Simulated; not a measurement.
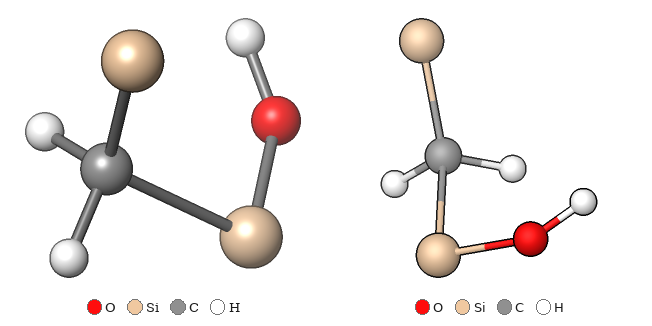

(Drawn from a calculation with the program.)

Both panels show the same species.

The species has charge +1 and is a spin singlet.

Which formula does it have?

Answer. CH₃OSi₂⁺, 7 atoms: 1 carbon, 3 hydrogen, 1 oxygen and 2 silicon.

Which point group does it belong to?

Answer. C1.

Count the bonded pairs by element.

Answer. 2 C–Si, 2 C–H, 1 O–Si, 1 O–H. Sticks follow a distance rule.

How many sets of symmetry-equivalent atoms are there?

Answer. 7: 1 O, 1 Si, 1 C, 1 Si, 1 H, 1 H, 1 H.

The PBE0-D4/def2-TZVP run behind this (7 atoms in its input) needed 83 s on 2 threads of Arm Neoverse V1. The host was shared, so the time is rough. The program was a development build.
